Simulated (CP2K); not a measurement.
# Inner-shell spectrum of pyridinium

Aim: the absorption lines of gas-phase pyridinium (C K edge), atom by atom, and how they depend on functional, basis and the core-level correction.

Method: linear-response TDDFT with core-valence separation, all-electron GAPW, in CP2K 2026.2.

## Step 1: Set-up

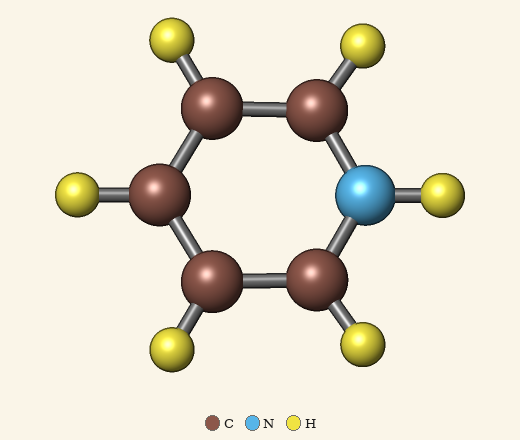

The cell as given, tilted (carbon brown, nitrogen blue, hydrogen yellow).

Bond lengths: C1–C2 1.392 Å, C2–C3 1.389 Å, C3–N4 1.343 Å, N4–C5 1.343 Å, C1–C6 1.392 Å, C5–C6 1.389 Å, C1–H7 1.090 Å, C2–H8 1.088 Å, C3–H9 1.085 Å, N4–H10 1.021 Å, C5–H11 1.085 Å, C6–H12 1.088 Å. Angles: C1–C2–C3 119.1°, C1–C2–H8 120.3°, C3–C2–H8 120.6°, C2–C1–C6 119.7°, C2–C1–H7 120.2°, C6–C1–H7 120.2°, C2–C3–N4 119.9°, C2–C3–H9 123.1°, N4–C3–H9 117.0°, C3–N4–C5 122.4°, C3–N4–H10 118.8°, C5–N4–H10 118.8°, N4–C5–C6 119.9°, N4–C5–H11 117.0°.

## Step 2: Geometry

The start structure is a rough guess, built from the bonding pattern.

run.inp

```
&GLOBAL
  PROJECT mol
  RUN_TYPE GEO_OPT
  PRINT_LEVEL LOW
  PREFERRED_DIAG_LIBRARY SCALAPACK
&END GLOBAL
&MOTION
  &GEO_OPT
    OPTIMIZER BFGS
    MAX_ITER 60
    MAX_FORCE 6.0E-4
    MAX_DR 6.0E-3
    RMS_DR 3.0E-3
  &END GEO_OPT
&END MOTION
&FORCE_EVAL
  &DFT
    BASIS_SET_FILE_NAME BASIS_MOLOPT_UZH
    POTENTIAL_FILE_NAME POTENTIAL_UZH
    CHARGE 1
    &MGRID
      CUTOFF 320
      REL_CUTOFF 40
    &END MGRID
    &POISSON
      PERIODIC NONE
      PSOLVER WAVELET
    &END POISSON
    &SCF
      EPS_SCF 1.0E-6
      MAX_SCF 60
    &END SCF
    &XC
      &XC_FUNCTIONAL PBE
      &END XC_FUNCTIONAL
    &END XC
  &END DFT
  &SUBSYS
    &CELL
      ABC 12 12 12
      PERIODIC NONE
    &END CELL
    &TOPOLOGY
      &CENTER_COORDINATES
      &END CENTER_COORDINATES
    &END TOPOLOGY
    &COORD
      C     1.391200   -0.008200    0.029600
      C     0.699100    1.199100    0.020900
      C    -0.689400    1.181200   -0.008800
      N    -1.343200    0.007900   -0.028600
      C    -0.703000   -1.173000   -0.020800
      C     0.685200   -1.207200    0.008600
      H     2.480900   -0.014600    0.052800
      H     1.240200    2.142900    0.037100
      H    -1.294100    2.081900   -0.017300
      H    -2.364000    0.013900   -0.050400
      H    -1.318100   -2.066500   -0.038400
      H     1.215300   -2.157400    0.015200
    &END COORD
    &KIND C
      BASIS_SET TZV2P-MOLOPT-PBE-GTH-q4
      POTENTIAL GTH-PBE-q4
    &END KIND
    &KIND N
      BASIS_SET TZV2P-MOLOPT-PBE-GTH-q5
      POTENTIAL GTH-PBE-q5
    &END KIND
    &KIND H
      BASIS_SET TZV2P-MOLOPT-PBE-GTH-q1
      POTENTIAL GTH-PBE-q1
    &END KIND
  &END SUBSYS
&END FORCE_EVAL
```

Started as:

```console
$ OMP_NUM_THREADS=4 cp2k.psmp -i run.inp -o run.out
```

Numbers of over 12 decimals in the logs are rounded to 6 here.

The log of the run:

```text
 [... set-up and first SCF ...]
    15 DIIS/Diag.  0.98E-06    1.2     0.00000071       -41.7074981922 -3.40E-12
  *** SCF run converged in    15 steps ***
  Electronic density on regular grids:        -30.0000000000       -0.0000000000
  Core density on regular grids:               30.9999999978       -0.0000000022
  Total charge density on r-space grids:        0.9999999977
  Total charge density g-space grids:           0.9999999977
  Overlap energy of the core charge distribution:               2.9496e-06
[...]
Total charge density on r-space grids:        0.9999999977
  Total charge density g-space grids:           0.9999999977
  Overlap energy of the core charge distribution:               2.8173e-06
  Self energy of the core charge distribution:                -99.943914
  Core Hamiltonian energy:                                     30.897374
  Hartree energy:                                              40.432164
  Exchange-correlation energy:                                -13.093864
  Total energy:                                               -41.708237
 ENERGY| Total FORCE_EVAL ( QS ) energy [hartree]            -41.708237
```

Run time: 1.9 min. Hardware: 4 threads of Arm Neoverse V1, shared host; peak memory 1.1 GiB.

The optimisation converged. Bond lengths (Å): C1–C2 1.400, C1–C6 1.400, C2–C3 1.386, C3–N4 1.355, N4–C5 1.356, C5–C6 1.386, C–H 1.088 to 1.090, N–H 1.022.

## Step 3: C K edge, PBEh(45%), aug-cc-pVDZ

One atom of each bonding pattern is excited: C1 (bonded to 2 C and H), C2 (bonded to 2 C and H), counted 2 times and C3 (bonded to C, N and H), counted 2 times.

run.inp

```
&GLOBAL
  PROJECT mol
  RUN_TYPE ENERGY
  PRINT_LEVEL LOW
  PREFERRED_DIAG_LIBRARY SCALAPACK
&END GLOBAL
&FORCE_EVAL
  &DFT
    BASIS_SET_FILE_NAME EMSL_BASIS_SETS
    POTENTIAL_FILE_NAME POTENTIAL
    AUTO_BASIS RI_XAS MEDIUM
    CHARGE 1
    &MGRID
      CUTOFF 300
      REL_CUTOFF 50
      NGRIDS 5
    &END MGRID
    &QS
      METHOD GAPW
    &END QS
    &POISSON
      PERIODIC NONE
      PSOLVER WAVELET
    &END POISSON
    &SCF
      SCF_GUESS ATOMIC
      EPS_SCF 1.0E-07
      MAX_SCF 60
    &END SCF
    &XC
      &XC_FUNCTIONAL
        &HYB_GGA_XC_PBEH
          _BETA 0.45
        &END HYB_GGA_XC_PBEH
      &END XC_FUNCTIONAL
      &HF
        FRACTION 0.45
        &MEMORY
          MAX_MEMORY 6000
        &END MEMORY
      &END HF
    &END XC
    &XAS_TDP
      &DONOR_STATES
        DEFINE_EXCITED BY_INDEX
        ATOM_LIST 1 2 3
        STATE_TYPES 1s 1s 1s
        N_SEARCH 6
        LOCALIZE
      &END DONOR_STATES
      TAMM_DANCOFF T
      N_EXCITED 30
      GRID C 150 200
      &KERNEL
        RI_REGION 3
        &XC_FUNCTIONAL
          &HYB_GGA_XC_PBEH
            _BETA 0.45
          &END HYB_GGA_XC_PBEH
        &END XC_FUNCTIONAL
        &EXACT_EXCHANGE
          FRACTION 0.45
        &END EXACT_EXCHANGE
      &END KERNEL
    &END XAS_TDP
    &LOCALIZE
    &END LOCALIZE
  &END DFT
  &SUBSYS
    &CELL
      ABC 13 13 13
      PERIODIC NONE
    &END CELL
    &TOPOLOGY
      &CENTER_COORDINATES
      &END CENTER_COORDINATES
    &END TOPOLOGY
    &COORD
      C     1.394019   -0.009660    0.031040
      C     0.702750    1.207482    0.022468
      C    -0.682577    1.198586   -0.010901
      N    -1.332837    0.010125   -0.034463
      C    -0.698198   -1.188615   -0.023437
      C     0.686658   -1.217491    0.009654
      H     2.483234   -0.016759    0.056349
      H     1.228668    2.159580    0.040802
      H    -1.300292    2.093701   -0.017249
      H    -2.354727    0.015599   -0.053684
      H    -1.327083   -2.075993   -0.038830
      H     1.200386   -2.176556    0.018251
    &END COORD
    &KIND C
      BASIS_SET aug-cc-pVDZ
      POTENTIAL ALL
    &END KIND
    &KIND N
      BASIS_SET aug-cc-pVDZ
      POTENTIAL ALL
    &END KIND
    &KIND H
      BASIS_SET aug-cc-pVDZ
      POTENTIAL ALL
    &END KIND
  &END SUBSYS
&END FORCE_EVAL
```

The log of the run:

```text
[banner, memory and clock lines left out]
 [... set-up lines ...]
 [... banner ...]
 TOTAL NUMBERS AND MAXIMUM NUMBERS
  Total number of            - Atomic kinds:                                   3
                             - Atoms:                                         12
                             - Shell sets:                                    78
                             - Shells:                                        84
                             - Primitive Cartesian functions:                144
                             - Cartesian basis functions:                    204
                             - Spherical basis functions:                    192
  Maximum angular momentum of the orbital basis functions:                     2
 SCF PARAMETERS         Density guess:                                    ATOMIC
                        max_scf:                                              60
                        max_scf_history:                                       0
                        max_diis:                                              4
                        eps_scf:                                        1.00E-07
                        eps_scf_history:                                0.00E+00
                        eps_diis:                                       1.00E-01
                        eps_eigval:                                     1.00E-05
                        level_shift [a.u.]:                             0.000000
                        Mixing method:                           DIRECT_P_MIXING
                        No outer SCF
 Extrapolation method: initial_guess
 Number of electrons:                                                         42
 Number of occupied orbitals:                                                 21
 Number of molecular orbitals:                                                21
 Number of orbital functions:                                                192
 Number of independent orbital functions:                                    192
 SCF WAVEFUNCTION OPTIMIZATION
  Step     Update method      Time    Convergence         Total energy    Change
     1 P_Mix/Diag. 0.40E+00    9.8     1.37052722      -246.6944502433 -2.47E+02
     2 P_Mix/Diag. 0.40E+00    2.0     0.66363875      -247.1861519514 -4.92E-01
     3 P_Mix/Diag. 0.40E+00    2.1     0.37768437      -247.5948909705 -4.09E-01
     4 P_Mix/Diag. 0.40E+00    2.1     0.22712434      -247.8899052451 -2.95E-01
     5 P_Mix/Diag. 0.40E+00    2.1     0.14959924      -248.0860012335 -1.96E-01
     6 P_Mix/Diag. 0.40E+00    2.2     0.11910228      -248.2108165342 -1.25E-01
     7 P_Mix/Diag. 0.40E+00    2.2     0.08918940      -248.2883808596 -7.76E-02
     8 DIIS/Diag.  0.17E-02    2.2     0.08835056      -248.3359207595 -4.75E-02
     9 DIIS/Diag.  0.10E-03    2.2     0.00015706      -248.4087445178 -7.28E-02
    10 DIIS/Diag.  0.30E-04    2.2     0.00014974      -248.4087445567 -3.89E-08
    11 DIIS/Diag.  0.22E-04    2.2     0.00010579      -248.4087445584 -1.72E-09
    12 DIIS/Diag.  0.51E-05    2.2     0.00002850      -248.4087445596 -1.20E-09
    13 DIIS/Diag.  0.18E-05    2.1     0.00000316      -248.4087445597 -1.02E-10
    14 DIIS/Diag.  0.62E-06    2.1     0.00000052      -248.4087445597 -4.29E-12
    15 DIIS/Diag.  0.27E-06    2.2     0.00000048      -248.4087445597 -3.98E-13
    16 DIIS/Diag.  0.65E-07    2.2     0.00000023      -248.4087445597 -8.53E-14
    17 DIIS/Diag.  0.40E-07    2.0     0.00000006      -248.4087445597  2.84E-14
  *** SCF run converged in    17 steps ***
  Electronic density on regular grids:        -30.7926275157       11.2073724843
  Core density on regular grids:               43.0000000000       -0.0000000000
  Hard and soft densities (Lebedev):         -246.8647512237     -235.6573783745
  Total Rho_soft + Rho1_hard - Rho1_soft      -42.0000003649
  Total charge density (r-space):               0.9999996351
  Total Rho_soft + Rho0_soft (g-space):         0.9999995717
  Overlap energy of the core charge distribution:               1.05479e-05
  Self energy of the core charge distribution:               -201.826154
  Core Hamiltonian energy:                                    -41.441651
  Hartree energy:                                              79.573732
  Exchange-correlation energy:                                 -8.028508
  Hartree-Fock Exchange energy:                               -15.471853
  GAPW| Exc from hard and soft atomic rho1:                   -12.207211
  GAPW| local Eh = 1 center integrals:                        -49.007111
  Total energy:                                              -248.408745
  !===========================================================================!
  !                              XAS TDP                                      !
  !    Starting TDDFPT driven X-rays absorption spectroscopy calculations     !
  !===========================================================================!
  # Create and initialize the XAS_TDP environment
 LOCALIZE| The spread relative to a set of orbitals is computed
 LOCALIZE| Orbitals to be localized: Those with index between          1 and        6
 LOCALIZE| Spread defined by the Berry phase operator
 LOCALIZE| Optimal unitary transformation generated by Jacobi algorithm
  XAS_TDP| Reference calculation: Restricted Closed-Shell Kohn-Sham
  XAS_TDP| Tamm-Dancoff Approximation (TDA): On
  XAS_TDP| Transition Dipole Representation: VELOCITY
  XAS_TDP| EPS_PGF_XAS: 1.0E-05 (= EPS_PGF_ORB)
  XAS_TDP| EPS_FILTER: 1.0E-10
  XAS_TDP| Radial Grid(s) Info: Kind,  na,  nr
                                   C, 150, 200
  XAS_TDP| RI Region's Radius:  3.00 Ang
  XAS_TDP| XC Kernel Functional(s) used for the kernel:
 [... set-up lines ...]
  XAS_TDP| Exact Exchange Kernel: Yes
  EXACT_EXCHANGE| Scale: 0.450
  EXACT_EXCHANGE| Potential : Coulomb
  EXACT_EXCHANGE| EPS_SCREENING: 1.0E-08
  XAS_TDP| Overlap matrix occupation:  1.00
  # Localizing core orbitals for better identification
    Spread Functional     sum_in -w_i ln(|z_in|^2)    sum_in w_i(1-|z_in|^2)
                          sum_in w_i(1-|z_in|^2)/n
    Initial Spread (Berry) :                13.1429848689       11.5812827268
                                             1.9302137878
    Localization by iterative Jacobi rotation
    Localization  for spin   1 converged in      3 iterations
    Spread Functional     sum_in -w_i ln(|z_in|^2)    sum_in w_i(1-|z_in|^2)
                          sum_in w_i(1-|z_in|^2)/n
    Total Spread (Berry) :                   0.5631124768        0.5625298049
                                             0.0937549675
  # Diagonalize localized MOs wrt the KS matrix in the subspace of each excited
    atom for better donor state identification.
  # Assign the relevant subset of the    6  lowest energy MOs to excited atoms
                    Associated    Associated        Distance to   MO spread (Ang^2)
  Spin  MO index    atom index     atom kind    MO center (Ang)   -w_i ln(|z_ij|^2)
     1         2             3             C          1.195E-04           2.756E-02
     1         4             1             C          2.452E-05           2.756E-02
     1         6             2             C          3.960E-05           2.757E-02
  # Integrating the xc kernel on the atomic grids ...
      Excited atom, natoms in RI_REGION:
                 1                    9
                 2                    9
                 3                    9
  # Computing the RI 3-center Coulomb integrals ...
  # Computing the RI 3-center Exchange integrals for batch    1(/   2) of 2 atoms of kind: C
  # Start of calculations for donor state of type 1s for atom   2 of kind C
    The following localized MO(s) have been associated with the donor state(s)
    based on the overlap with the components of a minimal STO basis:
                                             Spin   MO index     overlap(sum)
                                                1          6          0.98063
    The next best overlap for spin 1 is 0.00000 for MO with index    1
    Mulliken population analysis retricted to the associated MO(s) yields:
                                                  Spin  MO index     charge
                                                     1         6      0.979
    Calculations done:
    First singlet XAS excitation energy (eV):                281.329508
  # Start of calculations for donor state of type 1s for atom   3 of kind C
    The following localized MO(s) have been associated with the donor state(s)
    based on the overlap with the components of a minimal STO basis:
                                             Spin   MO index     overlap(sum)
                                                1          2          0.98534
    The next best overlap for spin 1 is 0.00000 for MO with index    1
    Mulliken population analysis retricted to the associated MO(s) yields:
                                                  Spin  MO index     charge
                                                     1         2      0.985
    Calculations done:
    First singlet XAS excitation energy (eV):                281.658851
  # Computing the RI 3-center Exchange integrals for batch    2(/   2) of 1 atoms of kind: C
  # Start of calculations for donor state of type 1s for atom   1 of kind C
    The following localized MO(s) have been associated with the donor state(s)
    based on the overlap with the components of a minimal STO basis:
                                             Spin   MO index     overlap(sum)
                                                1          4          0.97959
    The next best overlap for spin 1 is 0.00000 for MO with index    1
    Mulliken population analysis retricted to the associated MO(s) yields:
                                                  Spin  MO index     charge
                                                     1         4      0.978
    Calculations done:
    First singlet XAS excitation energy (eV):                280.535461
  !===========================================================================!
  !     End of TDDFPT driven X-rays absorption spectroscopy calculations      !
  !===========================================================================!
 ENERGY| Total FORCE_EVAL ( QS ) energy [hartree]           -248.408745
```

Run time: 55 s. Hardware: 4 threads; peak memory 2.2 GiB.

192 basis functions. The leading line of an atom is its first one with 35 % of the strongest within 2.5 eV of its lowest line over the strength cut. The first lines with a strength over 0.0015, states within 0.01 eV together:

```csv
atom,energy (eV),states,"strength, one atom"
C1 (bonded to 2 C and H),280.54,1,0.0574
,286.28,1,0.0109
,287.11,1,0.0097
,287.45,1,0.0140
,288.18,1,0.0020
,288.29,1,0.0031
,289.47,1,0.0033
"C2 (bonded to 2 C and H), 2 alike",281.33,1,0.0511
,282.13,1,0.0025
,285.79,1,0.0102
,286.70,1,0.0089
,287.24,1,0.0118
,287.76,1,0.0023
,288.90,1,0.0028
"C3 (bonded to C, N and H), 2 alike",281.66,1,0.0580
,284.43,1,0.0030
,286.59,1,0.0166
,288.06,1,0.0076
,288.79,1,0.0125
,288.96,1,0.0033
,288.99,1,0.0021
```

On this uncorrected scale the thresholds (GW2X ionisation energy less its shift, from the run below) lie at C1 292.2, C2 291.8 and C3 293.3 eV; lines above them are discretised continuum.

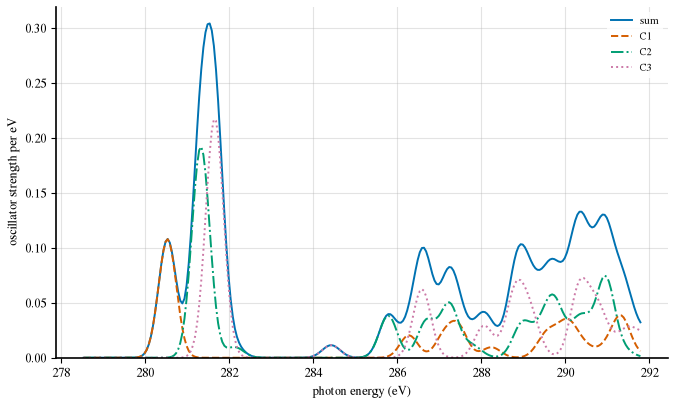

The C K spectrum of all atoms, Gaussian full width 0.5 eV.

[end of part 1 of 2]

[Banner, clock and machine lines of the logs are left out without a mark of their own.]

[Logs are printed without paths, hosts, clocks, repeated set-up lines and the standing remarks that a program may print on its own settings, such as how far it seeks lower states.]

[Hosts, paths, dates, database ids (printed as entryN), source tags and the programs' standing remarks are cut or masked in the printed files.]
